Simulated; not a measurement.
Single-point calculation, with input and output: LuZn

LuZn (2 atoms in the cell), computed with DFT r2SCAN, spin-orbit coupling, plane waves, PAW.

It belongs to a series of runs on one base structure; here: spin-orbit coupling: topological invariants. Figures and captions count atoms from 1; the log counts them from 0 in places.

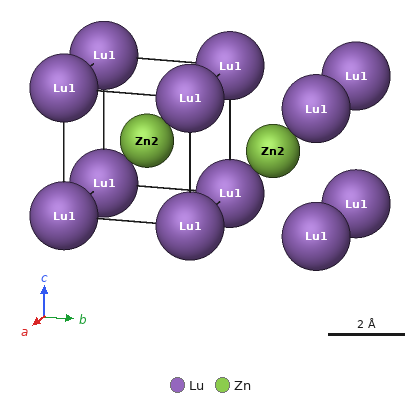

Fig. 1: The structure (spheres-only view of the cell of the calculation, repeated 1 × 2 × 1, seen slightly off an axis; atoms are numbered from 1 in the order of the input). An atom can appear more than once, as a periodic image.

The input
```yaml
crystal:
  lattice:
    - [3.4909972711, 0.0, 0.0]
    - [0.0, 3.4909972711, 0.0]
    - [0.0, 0.0, 3.4909972711]
  atoms:
    - { symbol: Lu, position: [0.0, 0.0, 0.0] }
    - { symbol: Zn, position: [0.5, 0.5, 0.5] }
basis:
  ecutwfc: 500
  ecutrho_ratio: 4
kpoints:
  mp_grid: { grid: [6, 6, 6] }
hamiltonian:
  xc: r2scan
scf:
  occupations: { method: gaussian, width: 0.05 }
output:
  forces: true
  stress: true
  eigenvalues: true
  populations: true
  hubbard: { sites: [{ species: Lu, l: f }] }
  topological_invariants: true
magnetization:
  noncollinear: true
  spin_orbit: true
```

Hardware: 4 threads of Arm Neoverse V2, 24 GiB of memory available, shared host.

Command:
```bash
dft run input.yaml --threads 4 --pin off --max-ram 9216MiB --backend cpu --events-out ev --progress --plain --runs-dir out
```

Log
```
Lu: projections on atomic orbitals take those of the free atom [Kr 4d10] 4f14 5s2 5p6 5d1 6s2, of charge +0.00 (hamiltonian.pseudopotentials.projection_atoms); the dataset's partial waves leave at most 6.8e-7 of an orbital's norm unspanned inside its sphere
band count auto-derived: 56 (N_el = 37.0; filled up to band 37; 46 without output.topological_invariants, output.pair_interaction, output.eigenstates.de_dk, output.active_space.bands or, under a hybrid functional, output.transmission)
Engine: dft, aarch64-unknown-linux-gnu
Pseudopotentials: kind: paw_fr
Pseudopotential: Lu, paw_fr, valence charge 25, recommended cutoff 500 eV (meta_gga), Lu.paw#standard-fr
Pseudopotential: Zn, paw_fr, valence charge 12, recommended cutoff 500 eV (meta_gga), Zn.paw#standard-fr
Functional definition: r2SCAN
  parameter k0 = 0.174
  parameter k1 = 0.065
  parameter a1 = 4.9479
  exchange = r2scan_x(k0 = k0, k1 = k1, a1 = a1)
  correlation = r2scan_c
non-collinear run that drives no moment, with spin-orbit: no starting moment large enough to seed its density (crystal.atoms[].spin), no starting occupations that ask for one, no magnetisation constraint and no magnetic field, so the semilocal B_xc is pinned to zero
Crystal: 2 atoms, lattice volume = 42.545 Å³
Basis set: ecut = 500 eV, 1045 PW (Γ), exchange–correlation on 108×108×108 points (64 copies of the dense FFT grid, shifted against one another)
Bands: 56, of which v1, the nominal top of the filled ones, is band 37 counted from 1 (36 counted from 0)
Symmetry: 48 space group operations + 48 with time reversal
Magnetic group: BNS 221.93 (UNI 1595), of the structure as read, at distance tolerance 3.5e-5 Å
k-points: 20 of 216
Projection manifold: j_resolved (fully-relativistic pseudo-atomic orbitals)
Non-local potential: Lu, projectors of the file, l = 0: 3, l = 1: 4, l = 2: 4, l = 3: 6
Non-local potential: Zn, projectors of the file, l = 0: 2, l = 1: 4, l = 2: 6, l = 3: 2
PAW form: soft (Blöchl's): semilocal exchange-correlation on the pseudo side does not see the compensation charge
PAW frozen core: Lu, regenerated for the run's functional (the file was generated under x = pbe(κ = 0.804, μ = 0.2195149727645171), c = pbe(β = 0.06672455060314922))
PAW frozen core: Zn, regenerated for the run's functional (the file was generated under x = pbe(κ = 0.804, μ = 0.2195149727645171), c = pbe(β = 0.06672455060314922))
PAW one-centre angular grid: Lu, 974 points (default); XC on 224 Gauss nodes
PAW one-centre angular grid: Zn, 590 points (default); XC on 297 of its mesh's 2673 points in the sphere
Initial density: superposition of atomic densities (chi_scale 0.1, normalization cell, long waves kept (reshape's long-wave potential 0.00 eV rms))
Initial wavefunctions: pseudopotential atomic-orbital guess
Functional: x = r2scan, c = r2scan; τ floored in thin density (d = 2e-4 eV/Å³)
SCF iter   1: F=—  HF=-18043.509562 eV  |F-HF|=—  |Δ(HF+E_count)|=         —  Δρ=7.61e-2  dr2=2.10e0  dr2_τ=7.19e-3  dr2_m=0.00e0 (ungated)  ethr=3.10e-3  |M|=0.00e0 ∫|m|=0.00e0 μB  |m|>n=0.0e0 m-floor=0.0e0 τ_xc=0.0e0  β_m=0.30  ⟨swp⟩=7.7  Hψ=3407  notcnv=0  defer=54
preconditioner: auto → Kerker (q_TF=auto, 2.666 Å⁻¹)  [metal: Δε(μ)=0.029 eV  Ē_g=16.106 eV  σ=0.050 eV  W_gap=0.32  n_scr=18 (ndim 8)  ℏωp=33.7 eV  f_vac=0.000  D(μ)=3.35/eV (n_scr^D=32)]
spin=Noncollinear: Kerker preconditioning applied to the charge; magnetization (m_x, m_y, m_z) channels mix plain (no charge-response kernel on spin).
SCF iter   2: F=—  HF=-18043.163288 eV  |F-HF|=—  |Δ(HF+E_count)|=   3.46e-1  Δρ=2.93e-2  dr2=3.97e-1  dr2_τ=2.57e-3  dr2_m=0.00e0 (ungated)  ethr=3.10e-3  |M|=0.00e0 ∫|m|=0.00e0 μB  |m|>n=0.0e0 m-floor=0.0e0 τ_xc=0.0e0  β_m=0.35  ⟨swp⟩=2.5  Hψ=1024  notcnv=0  defer=244
SCF iter   3: F=—  HF=-18043.113721 eV  |F-HF|=—  |Δ(HF+E_count)|=   4.96e-2  Δρ=1.92e-2  dr2=1.74e-1  dr2_τ=5.63e-4  dr2_m=0.00e0 (ungated)  ethr=1.07e-3  |M|=0.00e0 ∫|m|=0.00e0 μB  |m|>n=0.0e0 m-floor=0.0e0 τ_xc=0.0e0  β_m=0.52  ⟨swp⟩=1.8  Hψ=707  notcnv=0  defer=242
SCF iter   4: F=—  HF=-18043.092707 eV  |F-HF|=—  |Δ(HF+E_count)|=   2.10e-2  Δρ=7.23e-3  dr2=1.03e-2  dr2_τ=6.00e-5  dr2_m=0.00e0 (ungated)  ethr=4.69e-4  |M|=0.00e0 ∫|m|=0.00e0 μB  |m|>n=0.0e0 m-floor=0.0e0 τ_xc=0.0e0  β_m=0.76  ⟨swp⟩=2.4  Hψ=807  notcnv=0  defer=244
SCF iter   5: F=—  HF=-18043.108965 eV  |F-HF|=—  |Δ(HF+E_count)|=   1.63e-2  Δρ=5.50e-3  dr2=5.62e-3  dr2_τ=5.02e-5  dr2_m=0.00e0 (ungated)  ethr=2.78e-5  |M|=0.00e0 ∫|m|=0.00e0 μB  |m|>n=0.0e0 m-floor=0.0e0 τ_xc=0.0e0  β_m=0.76  ⟨swp⟩=2.2  Hψ=1097  notcnv=0  defer=240
SCF iter   6: F=—  HF=-18043.103690 eV  |F-HF|=—  |Δ(HF+E_count)|=   5.27e-3  Δρ=1.04e-3  dr2=4.22e-4  dr2_τ=1.14e-5  dr2_m=0.00e0 (ungated)  ethr=1.52e-5  |M|=0.00e0 ∫|m|=0.00e0 μB  |m|>n=0.0e0 m-floor=0.0e0 τ_xc=0.0e0  β_m=0.78  ⟨swp⟩=2.1  Hψ=884  notcnv=0  defer=240
SCF iter   7: F=—  HF=-18043.103759 eV  |F-HF|=—  |Δ(HF+E_count)|=   6.96e-5  Δρ=3.97e-4  dr2=6.51e-5  dr2_τ=5.86e-7  dr2_m=0.00e0 (ungated)  ethr=1.14e-6  |M|=0.00e0 ∫|m|=0.00e0 μB  |m|>n=0.0e0 m-floor=0.0e0 τ_xc=0.0e0  β_m=0.89  ⟨swp⟩=2.8  Hψ=933  notcnv=0  defer=240
SCF iter   8: F=—  HF=-18043.103813 eV  |F-HF|=—  |Δ(HF+E_count)|=   5.39e-5  Δρ=8.27e-5  dr2=1.49e-6  dr2_τ=7.84e-9  dr2_m=0.00e0 (ungated)  ethr=1.76e-7  |M|=0.00e0 ∫|m|=0.00e0 μB  |m|>n=0.0e0 m-floor=0.0e0 τ_xc=0.0e0  β_m=0.94  ⟨swp⟩=2.0  Hψ=747  notcnv=0  defer=240
SCF iter   9: F=—  HF=-18043.103813 eV  |F-HF|=—  |Δ(HF+E_count)|=   2.88e-7  Δρ=4.08e-5  dr2=4.32e-7  dr2_τ=4.98e-9  dr2_m=0.00e0 (ungated)  ethr=4.04e-9  |M|=0.00e0 ∫|m|=0.00e0 μB  |m|>n=0.0e0 m-floor=0.0e0 τ_xc=0.0e0  β_m=0.97  ⟨swp⟩=2.5  Hψ=900  notcnv=0  defer=240
SCF iter  10: F=-18043.103813 eV  HF=-18043.103813 eV  |F-HF|=7.05e-9  |Δ(HF+E_count)|=   8.52e-8  Δρ=5.55e-6  dr2=1.18e-8  dr2_τ=4.73e-10  dr2_m=0.00e0 (ungated)  ethr=2.70e-10  |M|=0.00e0 ∫|m|=0.00e0 μB  |m|>n=0.0e0 m-floor=0.0e0 τ_xc=0.0e0  ⟨swp⟩=10.2  Hψ=3595  notcnv=0
Converged-ψ floor refinement (derivative, response, wavefunction or occupation consumer): ⟨swp⟩=6.8  Hψ=4495  notcnv=0
SCF 1 converged in 10 iterations: F = -18043.103813 eV  dr2 = 1.18e-8
  greatest PAW one-centre occupation: 0.996 electrons in one spin orbital (limit 2), on the Lu atom at site 0 (counted from 0), in its partial waves of l = 0
```

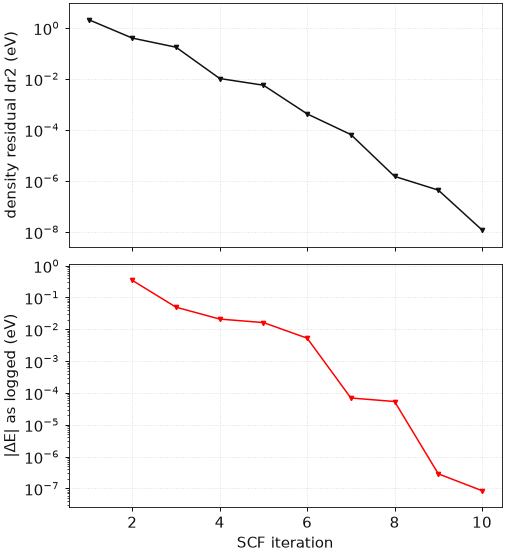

Fig. 2: Convergence of the self-consistent field: density residual dr2 and size of the energy change against the SCF iteration. The residual falls at every step.

```
SCF converged after 10 iterations
Magnetization: |M| = 0.0000 μB,  M = (+0.0000, +0.0000, +0.0000) μB
Absolute magnetization: 0.0000 μB (∫|m|)
  site 0: m = (+0.0000, +0.0000, +0.0000) μB, |m| = 0.0000 μB  (R = 1.25 Å)
  site 1: m = (+0.0000, +0.0000, +0.0000) μB, |m| = 0.0000 μB  (R = 1.25 Å)
Free energy (F): -18043.103813 eV
Harris-Foulkes:  -18043.103813 eV  (|F-HF|=7.05e-9)
Internal energy: -18043.100871 eV  (E = F + TS)
E sigma→0 (E₀):  -18043.102342 eV
Entropy (-TS):   -0.002943 eV (-1.471 meV/atom)
Fermi energy:    13.288670 eV
--- Per-component energies (eV) ---
  E_band       = 43.979907
  E_kinetic    = 549.678971
  E_local      = -8162.287216  (includes V_loc(G=0)·N_el)
  E_nonlocal   = 1179.559428
  E_hartree    = 3420.885628
  E_xc         = -339.239637
  E_vxc        = -347.294361  (∫ρ·V_xc dr)
  E_paw        = -9199.947431  (= ΣΔE_a)
  E_vpaw       = -36.735495  (= ΣTr[D̂ρ^β])
  E_aug_tail   = -0.000035  (compensation charges beyond the density's cutoff)
  E_vtau       = 19.292085  (kinetic-family band-sum trace: ∫τ·v_τ [+ j·A + Jᵃ·Aᵃ] dr)
  E_ewald      = -5492.252939
  E_core_change = 0.502361  (= ΣΔE_core)
  E_smearing   = -0.002943  (= −TS)
  E_closure    = -0.000000  (closes the sum)
  Σ components = -18043.103813   (vs F -18043.103813, Δ=0.00e0)
--- Forces (eV/Å), atoms counted from 1 ---
  atom   1  Lu     0.00000000    -0.00000000     0.00000000
  atom   2  Zn    -0.00000000    -0.00000000     0.00000000
  max |Σ_I F_I| component: 9.57e-29 eV/Å
--- Stress (GPa, compression-positive) ---
       -1.995609       0.000000       0.000000
        0.000000      -1.995609       0.000000
        0.000000       0.000000      -1.995609
  P = ⅓ Tr σ = -1.9956 GPa (-19.956 kbar)
--- Band table (eV; the first three rows and the last of 20) ---
  k-point 0: bands = ["-44.7702", "-44.7702", "-19.7449", "-19.7449", "-12.8469", "-12.8469", "-12.8469", "-12.8469", "4.9726", "4.9726", "5.6942", "5.6942", "5.6942", "5.6942", "6.0835", "6.0835", "6.0835", "6.0835", "6.2004", "6.2004", "7.2303", "7.2303", "7.2303", "7.2303", "7.2358", "7.2358", "8.7528", "8.7528", "8.7528", "8.7528", "8.7573", "8.7573", "8.7702", "8.7702", "13.5093", "13.5093", "13.5093", "13.5093", "17.8749", "17.8749", "18.4289", "18.4289", "18.4289", "18.4289", "18.5247", "18.5247", "18.5247", "18.5247", "18.7790", "18.7790", "22.6833", "22.6833", "26.6066", "26.6066", "26.6066", "26.6066"]
  k-point 1: bands = ["-44.7680", "-44.7680", "-19.7552", "-19.7552", "-12.8989", "-12.8989", "-12.8399", "-12.8399", "5.4177", "5.4177", "5.7060", "5.7060", "5.7354", "5.7354", "6.0845", "6.0845", "6.0903", "6.0903", "6.1902", "6.1902", "7.2302", "7.2302", "7.2369", "7.2369", "7.2412", "7.2412", "8.7502", "8.7502", "8.7575", "8.7575", "8.7610", "8.7610", "8.7730", "8.7730", "13.0636", "13.0636", "13.6294", "13.6294", "16.5377", "16.5377", "16.8234", "16.8234", "17.5539", "17.5539", "18.5837", "18.5837", "20.2289", "20.2289", "20.6366", "20.6366", "23.9600", "23.9600", "24.6732", "24.6732", "27.8653", "27.8653"]
  k-point 2: bands = ["-44.7634", "-44.7634", "-19.7759", "-19.7759", "-12.9997", "-12.9997", "-12.8259", "-12.8259", "5.7282", "5.7282", "5.7687", "5.7687", "6.0779", "6.0779", "6.0846", "6.0846", "6.1738", "6.1738", "6.7517", "6.7517", "7.2376", "7.2376", "7.2498", "7.2498", "7.2523", "7.2523", "8.7455", "8.7455", "8.7630", "8.7630", "8.7713", "8.7713", "8.7837", "8.7837", "11.1138", "11.1138", "13.9013", "13.9013", "15.4296", "15.4296", "15.6177", "15.6177", "18.3820", "18.3820", "18.6605", "18.6605", "22.3610", "22.3610", "22.6577", "22.6577", "22.8224", "22.8224", "24.4792", "24.4792", "27.4487", "27.4487"]
  k-point 19: bands = ["-44.7433", "-44.7433", "-19.8555", "-19.8555", "-13.0755", "-13.0755", "-13.0755", "-13.0755", "5.7817", "5.7817", "5.7817", "5.7817", "6.0193", "6.0193", "6.2782", "6.2782", "6.2782", "6.2782", "7.2222", "7.2222", "7.2352", "7.2352", "7.2352", "7.2352", "8.7228", "8.7228", "8.7495", "8.7495", "8.7753", "8.7753", "8.7753", "8.7753", "11.2031", "11.2031", "11.2031", "11.2031", "11.2207", "11.2207", "13.3065", "13.3065", "17.5900", "17.5900", "18.8211", "18.8211", "18.8211", "18.8211", "20.2168", "20.2168", "20.2168", "20.2168", "22.2807", "22.2807", "24.3986", "24.3986", "24.3986", "24.3986"]
--- Löwdin populations: 2 sites ---
  site symbol       q [e]
     0     Lu     25.4855
     1     Zn     10.9614
  spilling = 0.014950 (of n_electrons = 37.000000)
--- Occupation matrices: 1 shell (Löwdin-built; ε = 2.00e-2, provisional) ---
  Lu0 f_4F: site group Oh (m-3m)
  Lu0 f_4F spinor Tr n = 13.9924  λ = 0.999 0.999 0.999 0.999 0.999 0.999 0.999 0.999 1.000 1.000 1.000 1.000 1.000 1.000  [14× z3 0.14 (T1u 0.43) G3/2u(0.57)]
  Tr n, λ and their labels are of the run-group-symmetrised matrices; stabiliser: 96 of 96 elements of G0×{1,Θ} (closed), max defect 6.6e-15 at τ = 4.2e-3
--- Topological invariants of the lowest 37 bands, as many as the electrons (of this functional, at the state reached) ---
  no Z2 indices: the filled and the empty bands touch
  bands 37 and 38 are not found separated in these cells of the mesh, within one of each symmetry-equivalent set of those that the search began with, neighbours on one line: 10
    smallest gap kept 0 eV, known to 7.9e-4 eV, at k = (0.3333, 0.3333, 0.3333) in reciprocal vectors, cells: 10
  smallest direct gap kept (no minimum is searched for): 0 eV, known to 7.9e-4 eV, at k = (0.0000, 0.0000, 0.0000) in reciprocal vectors
  plane       ν
  k1 = 0      –   in a cell that reaches it, or an image of one, bands 37 and 38 touch: smallest gap kept 0 eV, known to 7.9e-4 eV, at k = (0.0000, 0.0000, 0.0000) in reciprocal vectors
  k1 = 1/2    –   in a cell that reaches it, or an image of one, bands 37 and 38 touch: smallest gap kept 0 eV, known to 7.9e-4 eV, at k = (0.0000, 0.0000, 0.3333) in reciprocal vectors
  k2 = 0      –   in a cell that reaches it, or an image of one, bands 37 and 38 touch: smallest gap kept 0 eV, known to 7.9e-4 eV, at k = (0.0000, 0.0000, 0.0000) in reciprocal vectors
  k2 = 1/2    –   in a cell that reaches it, or an image of one, bands 37 and 38 touch: smallest gap kept 0 eV, known to 7.9e-4 eV, at k = (0.0000, 0.0000, 0.3333) in reciprocal vectors
  k3 = 0      –   in a cell that reaches it, or an image of one, bands 37 and 38 touch: smallest gap kept 0 eV, known to 7.9e-4 eV, at k = (0.0000, 0.0000, 0.0000) in reciprocal vectors
  k3 = 1/2    –   in a cell that reaches it, or an image of one, bands 37 and 38 touch: smallest gap kept 0 eV, known to 7.9e-4 eV, at k = (0.0000, 0.0000, 0.3333) in reciprocal vectors
```

File populations.tsv
```
# site	symbol	l	j	q
# orbitals = lowdin
# n_electrons = 37.000000
# spilling = 0.014950
# projection_atom_Lu: [Kr 4d10] 4f14 5s2 5p6 5d1 6s2
0	Lu	0_5S	0.5	1.984218
0	Lu	0_6S	0.5	0.886770
0	Lu	1_5P	0.5	1.996766
0	Lu	1_5P	1.5	3.989881
0	Lu	2_5D	1.5	1.021661
0	Lu	2_5D	2.5	1.613741
0	Lu	3_4F	2.5	5.997757
0	Lu	3_4F	3.5	7.994687
1	Zn	0_4S	0.5	1.030436
1	Zn	2_3D	1.5	3.973961
1	Zn	2_3D	2.5	5.956958
```

Results in brief

```json
{"quantity": "outcome", "value": "converged"}
{"quantity": "space group (tolerance 0.01 Å)", "value": "Pm-3m (221)"}
{"quantity": "electrons treated", "value": "37"}
{"quantity": "free energy", "value": "−18043.1038 eV"}
{"quantity": "Fermi energy", "value": "13.289 eV"}
{"quantity": "gap on the k-point mesh", "value": "none (metallic)"}
{"quantity": "net moment of the cell", "value": "0.00 μB"}
{"quantity": "integrated absolute moment", "value": "0.00 μB"}
{"quantity": "pressure", "value": "−2.00 GPa"}
{"quantity": "largest force (length of the vector)", "value": "under 0.001 eV/Å"}
{"quantity": "wall time", "value": "9.7 s (CPU time 35 s)"}
{"quantity": "peak memory", "value": "0.76 GiB"}
```
